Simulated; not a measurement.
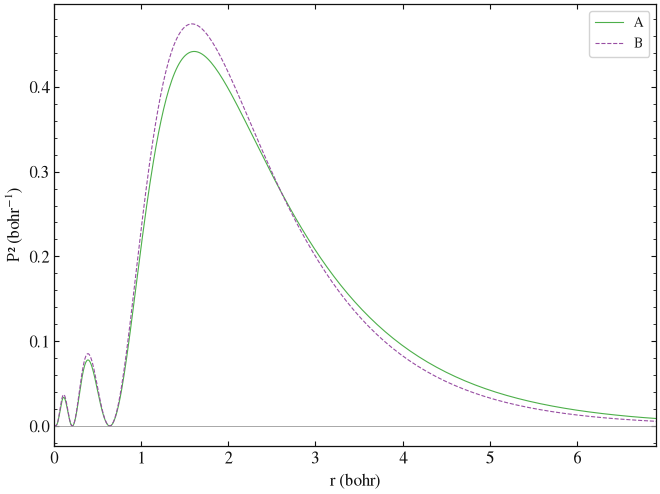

Atomic tantalum (Ta) was computed in two configurations: [Xe] 4f14 5d4 6s1 (open shells shared over both j by 2j + 1); [Xe] 4f14 5d5 (open shells shared over both j by 2j + 1). Theory: Dirac Kohn-Sham, BLYP, spin-unpolarised, spherical densities, finite nucleus (computed with the in-house radial solver).

The plot shows P² of the 5d3/2 orbital in both runs (large components where relativistic).

### Assign A and B.

A is [Xe] 4f14 5d5 (open shells shared over both j by 2j + 1) (⟨r⟩ = 2.47 bohr, eigenvalue −2.25 eV); B is [Xe] 4f14 5d4 6s1 (open shells shared over both j by 2j + 1) (⟨r⟩ = 2.33 bohr, eigenvalue −2.87 eV). The orbital is smaller where the other electrons screen the nucleus less.

Time and hardware: of two timed runs behind this, the shorter needed 0.24 s of wall time and the longer 0.27 s, on one thread (processor not recorded).
